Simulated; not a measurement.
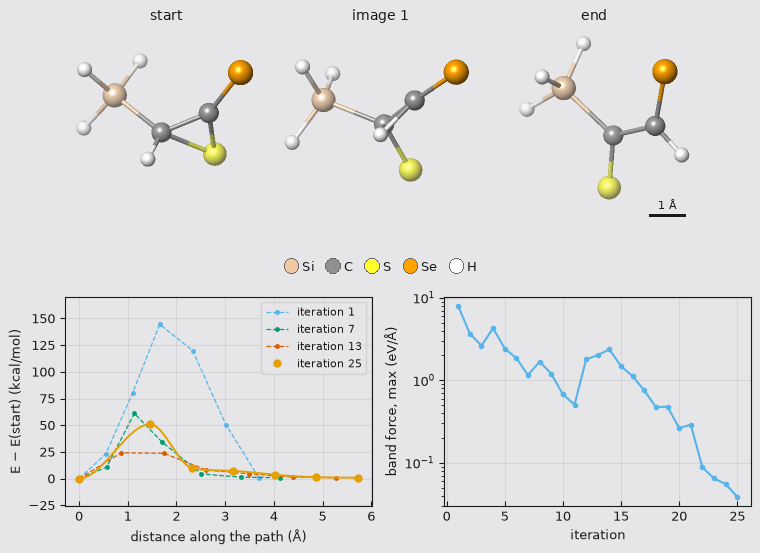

A search for the minimum-energy path of C$_{2}$H$_{4}$SSeSi by the nudged elastic band. Images are numbered from 0 (start) to 6 (end). The plot follows the band through its iterations. The picture is a ball-and-stick view, seen at a tilt.

Theory: RKS B3LYP-D4/def2-SVP. Settings: 5 movable images; climbing image; force threshold 0.05 eV/Å; iteration limit 60; starting path through a guess of the saddle point.

Did the band converge, and can the barrier be trusted?

Answer. The result is final at these settings. The band converged in 25 iterations. The largest component of the band force went from 7.9 to 0.039 eV/Å. The climbing image converged on the top of the path. Its vibrational analysis gives one imaginary mode (1155i cm⁻¹), as a transition state must have. The first iteration put the highest image at 144.5 kcal/mol. Forward barrier 50.8 kcal/mol, backward barrier 50.0 kcal/mol, with image 1 at the top; the reaction energy is +0.8 kcal/mol.

Cost: 9 min on 2 threads of Intel(R) Xeon(R) Platinum 8259CL CPU @ 2.50GHz (Skylake/Cascade Lake) (shared host), peak memory 0.35 GiB.
